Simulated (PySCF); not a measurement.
C₄H₁₂CuP: geometry relaxation

The run: geometry relaxation of C₄H₁₂CuP (Cu(PMe3)Me). Method and program: PBE0-D3(BJ)/def2-SVP geometry optimisation, gas phase (PySCF 2.14.0).

It belongs to a series of runs on one base structure; here: anion: Me.

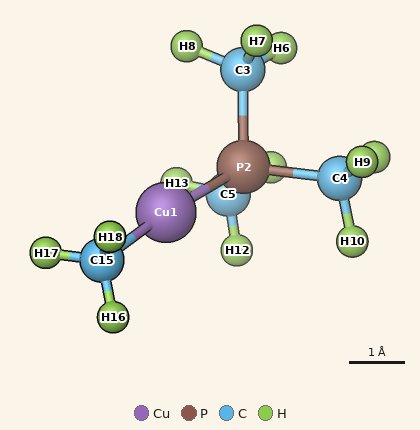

Fig. 1: The structure as given in the input (ball-and-stick view, seen at a tilt; atoms are numbered from 1 in the order of the input). Sticks mark near contacts. Bond lengths as drawn: Cu–P 2.20 Å, C–Cu 2.00 Å, C–H 1.01 to 1.18 Å and C–P 1.79 to 1.83 Å.

Input file
```
{"job": {"xc": "PBE0", "basis": "def2-SVP", "d3": "d3bj", "grid": 1, "maxiter": 40, "shake": 0.03, "kind": "geom"}, "charge": 0, "multiplicity": 1}
Cu     0.063980    -0.072090    -1.703440
P     -0.019240    -0.007690     0.494480
C      1.562870     0.169730     1.309450
C     -0.870080     1.330140     1.325050
C     -0.673570    -1.514130     1.293730
H      1.498890     0.171400     2.411940
H      2.110690     1.110890     1.032910
H      2.318390    -0.623260     1.004770
H     -0.595250     2.311750     1.082710
H     -2.020030     1.240050     1.058550
H     -0.926120     1.223230     2.445730
H     -1.680800    -1.641160     1.034790
H     -0.167240    -2.328260     0.981940
H     -0.669250    -1.387690     2.430720
C     -0.002810    -0.037190    -3.706980
H     -0.991620     0.064750    -4.132560
H      0.493210    -0.856990    -4.150370
H      0.511650     0.863440    -4.135680
```

The first line tells a small driver script what to run in PySCF; the rest is the geometry in Å.

Run on 1 CPU thread, shared host.

Run as:
```bash
OMP_NUM_THREADS=1 python <driver script> task.json out
```

What the program printed
```
step   0  E = -2140.50091981  max force = 0.086209
step   1  E = -2140.52761614  max force = 0.014122
step   2  E = -2140.52905705  max force = 0.002805
step   3  E = -2140.52923605  max force = 0.001292
step   4  E = -2140.52926664  max force = 0.000776
step   5  E = -2140.52928027  max force = 0.000316
optimisation converged
```

Trajectory as extended XYZ (Å, eV, eV/Å), 6 frames, from step=0 to step=5
```
18
Properties=species:S:1:pos:R:3:forces:R:3 step=0 energy=-58245.99681
Cu    0.0640   -0.0721   -1.7034   -0.2999   0.2066  -0.9594
P    -0.0192   -0.0077    0.4945    0.3943  -0.2603  -0.3161
C     1.5629    0.1697    1.3095    2.8179  -0.1749   0.0138
C    -0.8701    1.3301    1.3251   -4.4330  -1.6597   1.2969
C    -0.6736   -1.5141    1.2937   -0.7142   3.7683   3.0446
H     1.4989    0.1714    2.4119   -0.1717  -0.1233  -0.0797
H     2.1107    1.1109    1.0329   -0.7010  -0.3834   0.0045
H     2.3184   -0.6233    1.0048   -0.9276   0.4799   0.2971
H    -0.5952    2.3117    1.0827    0.8389   1.7148  -0.6751
H    -2.0200    1.2401    1.0586    2.0083   0.2812   0.1783
H    -0.9261    1.2232    2.4457    0.5497  -0.0211  -0.7058
H    -1.6808   -1.6412    1.0348   -1.9939  -0.2090  -0.6847
H    -0.1672   -2.3283    0.9819    2.1944  -3.2002  -1.0534
H    -0.6693   -1.3877    2.4307    0.2815  -0.3184  -1.2330
C    -0.0028   -0.0372   -3.7070    0.3603   2.0303   1.2971
H    -0.9916    0.0648   -4.1326   -0.8860  -0.2905  -0.1204
H     0.4932   -0.8570   -4.1504    0.6712  -1.5530  -0.7473
H     0.5117    0.8634   -4.1357    0.0110  -0.2873   0.4428
18
Properties=species:S:1:pos:R:3:forces:R:3 step=1 energy=-58246.72325
Cu    0.0439   -0.0420   -1.6999   -0.1789   0.1118  -0.2972
P    -0.0112    0.0068    0.5036    0.2895  -0.1392  -0.0786
C     1.6270    0.1574    1.2962    0.5030   0.1138   0.1581
C    -0.9552    1.3341    1.3144   -0.7262   0.0912   0.2920
C    -0.6881   -1.4975    1.2960   -0.2719   0.1869   0.0645
H     1.5672    0.1415    2.3966   -0.0866  -0.0228  -0.0098
H     2.1191    1.0966    0.9972   -0.1745   0.0545  -0.0372
H     2.3146   -0.6409    0.9753   -0.2029  -0.1130  -0.0495
H    -0.6237    2.3402    1.0237    0.1747  -0.0626  -0.0400
H    -2.0198    1.2558    1.0330    0.1139  -0.0240  -0.1916
H    -0.9466    1.2368    2.4130    0.2641   0.0442  -0.0096
H    -1.7425   -1.6241    1.0026    0.0915  -0.0482  -0.1000
H    -0.1176   -2.3739    0.9635    0.0026  -0.0591   0.0292
H    -0.6580   -1.4044    2.3914    0.1138  -0.0984   0.0683
C     0.0072   -0.0141   -3.6435    0.1656   0.2435   0.0996
H    -1.0158    0.0456   -4.0573   -0.0126  -0.1514   0.0508
H     0.5149   -0.8850   -4.0940   -0.0833  -0.0448  -0.0287
H     0.5285    0.8839   -4.0341    0.0181  -0.0823   0.0798
18
Properties=species:S:1:pos:R:3:forces:R:3 step=2 energy=-58246.76246
Cu    0.0286   -0.0231   -1.7025   -0.1019   0.0591  -0.0344
P    -0.0086    0.0092    0.5073    0.0836  -0.1442   0.0152
C     1.6347    0.1630    1.2982    0.0857   0.0742   0.0839
C    -0.9703    1.3353    1.3156   -0.0720   0.0922   0.0968
C    -0.6916   -1.4978    1.2967   -0.0623  -0.0144  -0.0563
H     1.5675    0.1388    2.3979   -0.0215  -0.0052  -0.0163
H     2.1020    1.1101    0.9904   -0.0251   0.0098  -0.0112
H     2.2911   -0.6509    0.9604   -0.0259  -0.0518  -0.0269
H    -0.5987    2.3240    1.0058    0.0189  -0.0542   0.0039
H    -2.0229    1.2607    1.0113   -0.0465  -0.0028  -0.0763
H    -0.9225    1.2504    2.4128    0.0536   0.0324  -0.0008
H    -1.7410   -1.6290    0.9861    0.0934  -0.0126  -0.0172
H    -0.1186   -2.3765    0.9602   -0.0581   0.0502   0.0347
H    -0.6533   -1.4284    2.3943    0.0316  -0.0233   0.0308
C     0.0120   -0.0040   -3.6288    0.0685   0.0100  -0.0482
H    -1.0142    0.0312   -4.0387    0.0166  -0.0372   0.0186
H     0.5134   -0.8850   -4.0718   -0.0453   0.0285   0.0162
H     0.5359    0.8889   -4.0173    0.0067  -0.0109  -0.0123
18
Properties=species:S:1:pos:R:3:forces:R:3 step=3 energy=-58246.76733
Cu    0.0158   -0.0104   -1.7023   -0.0488   0.0343  -0.0032
P    -0.0082    0.0079    0.5124    0.0166  -0.0664   0.0386
C     1.6366    0.1644    1.3046   -0.0227   0.0093   0.0057
C    -0.9734    1.3397    1.3186    0.0136   0.0088  -0.0166
C    -0.6910   -1.5021    1.2961    0.0173  -0.0238  -0.0237
H     1.5655    0.1363    2.4032   -0.0003   0.0001  -0.0016
H     2.0978    1.1134    0.9944    0.0123  -0.0059  -0.0025
H     2.2827   -0.6559    0.9599    0.0085   0.0026   0.0022
H    -0.5859    2.3184    0.9991   -0.0103  -0.0114  -0.0008
H    -2.0246    1.2693    1.0018    0.0157   0.0099   0.0041
H    -0.9167    1.2660    2.4157   -0.0133   0.0097   0.0043
H    -1.7356   -1.6359    0.9777    0.0193  -0.0008   0.0018
H    -0.1188   -2.3795    0.9570   -0.0230   0.0352   0.0105
H    -0.6500   -1.4441    2.3951   -0.0043   0.0007  -0.0003
C     0.0130    0.0008   -3.6290    0.0271  -0.0098  -0.0185
H    -1.0128    0.0249   -4.0393    0.0011   0.0024   0.0014
H     0.5111   -0.8856   -4.0627   -0.0047   0.0100   0.0163
H     0.5379    0.8893   -4.0247   -0.0041  -0.0049  -0.0176
18
Properties=species:S:1:pos:R:3:forces:R:3 step=4 energy=-58246.76816
Cu    0.0083   -0.0025   -1.7019   -0.0212   0.0214  -0.0025
P    -0.0081    0.0065    0.5149    0.0090  -0.0203   0.0280
C     1.6366    0.1635    1.3081   -0.0299  -0.0060  -0.0111
C    -0.9724    1.3415    1.3190    0.0399  -0.0118  -0.0207
C    -0.6904   -1.5047    1.2950    0.0194  -0.0063  -0.0008
H     1.5638    0.1347    2.4065    0.0021   0.0020   0.0019
H     2.0985    1.1120    0.9981    0.0099  -0.0046  -0.0008
H     2.2820   -0.6575    0.9636    0.0106   0.0053   0.0059
H    -0.5810    2.3171    0.9959   -0.0034   0.0041  -0.0020
H    -2.0217    1.2742    0.9983   -0.0117   0.0045   0.0054
H    -0.9185    1.2736    2.4167   -0.0141   0.0004   0.0014
H    -1.7333   -1.6393    0.9740   -0.0083   0.0008   0.0018
H    -0.1181   -2.3799    0.9542    0.0010   0.0068  -0.0011
H    -0.6502   -1.4507    2.3942   -0.0093   0.0044  -0.0035
C     0.0126    0.0032   -3.6297    0.0036   0.0013   0.0028
H    -1.0125    0.0237   -4.0418   -0.0022   0.0049  -0.0033
H     0.5102   -0.8867   -4.0554    0.0067  -0.0041   0.0091
H     0.5380    0.8882   -4.0320   -0.0019  -0.0027  -0.0103
18
Properties=species:S:1:pos:R:3:forces:R:3 step=5 energy=-58246.76853
Cu    0.0014    0.0063   -1.7015    0.0020   0.0076   0.0011
P    -0.0077    0.0050    0.5167    0.0052   0.0042   0.0026
C     1.6362    0.1612    1.3110   -0.0123  -0.0087  -0.0103
C    -0.9701    1.3427    1.3181    0.0047  -0.0113  -0.0162
C    -0.6903   -1.5067    1.2937    0.0041   0.0060   0.0089
H     1.5618    0.1334    2.4093    0.0018   0.0027   0.0021
H     2.1004    1.1088    1.0010    0.0023  -0.0010  -0.0001
H     2.2830   -0.6597    0.9688    0.0018   0.0018   0.0045
H    -0.5760    2.3164    0.9931    0.0018   0.0073  -0.0002
H    -2.0195    1.2787    0.9946    0.0060   0.0006   0.0076
H    -0.9212    1.2783    2.4162   -0.0057  -0.0033   0.0008
H    -1.7325   -1.6416    0.9707   -0.0125   0.0007   0.0000
H    -0.1169   -2.3801    0.9519    0.0111  -0.0111  -0.0043
H    -0.6525   -1.4546    2.3931   -0.0062   0.0038  -0.0015
C     0.0118    0.0059   -3.6297   -0.0134   0.0103   0.0088
H    -1.0123    0.0240   -4.0446    0.0002   0.0004  -0.0045
H     0.5098   -0.8881   -4.0457    0.0072  -0.0082   0.0022
H     0.5384    0.8869   -4.0391    0.0020  -0.0018  -0.0014
```

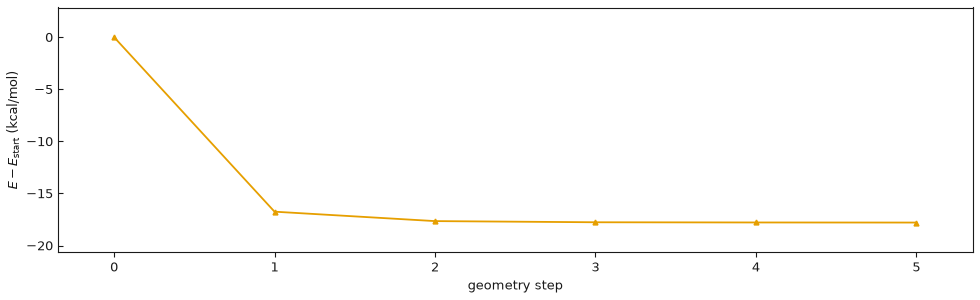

Fig. 2: Progress of the relaxation, step by step (steps are counted from 0).

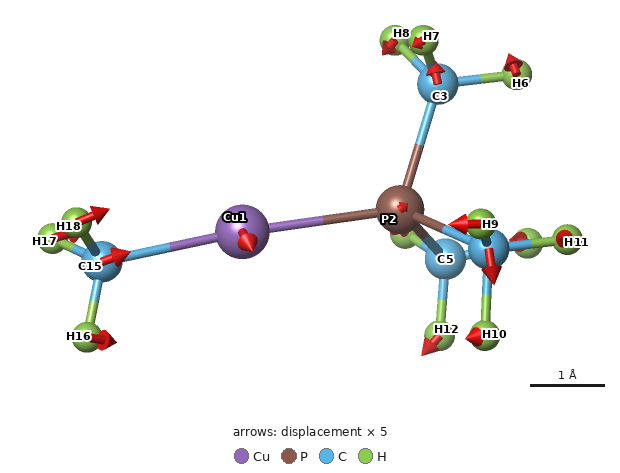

Fig. 3: The starting structure with the displacements as red arrows, magnified 5 times (ball-and-stick view, seen at a tilt). The two geometries are laid on each other by the best rigid fit. Over 5 geometry steps the energy falls by 17.8 kcal/mol. Largest force component: 4.4 eV/Å at the start, 0.016 eV/Å at the end. H17 moves most after the best rigid fit: 0.11 Å. By element the largest moves are H 0.11 Å, C 0.10 Å, Cu 0.10 Å, P 0.03 Å. Distances before and after: C5–H13 1.008 → 1.099 Å, C4–H10 1.184 → 1.100 Å, Cu1–C15 2.005 → 1.928 Å, C4–H9 1.048 → 1.100 Å. Among the angles that change: H10–C4–H11 99.7° → 109.4°, P2–C4–H9 117.9° → 109.2°, H7–C3–H8 101.2° → 107.9°. (Atoms are counted from 1 in the order of the input.)

Results in brief

| quantity | value |
| --- | --- |
| outcome | converged |
| total energy | −2140.529280 hartree |
| dipole moment | 6.68 D |
| point group | C3 |
| wall time | 1.9 min |
| peak memory | 0.71 GiB |

Hardware used: one thread of Intel Xeon Platinum 8259CL. The machine was shared with other jobs.
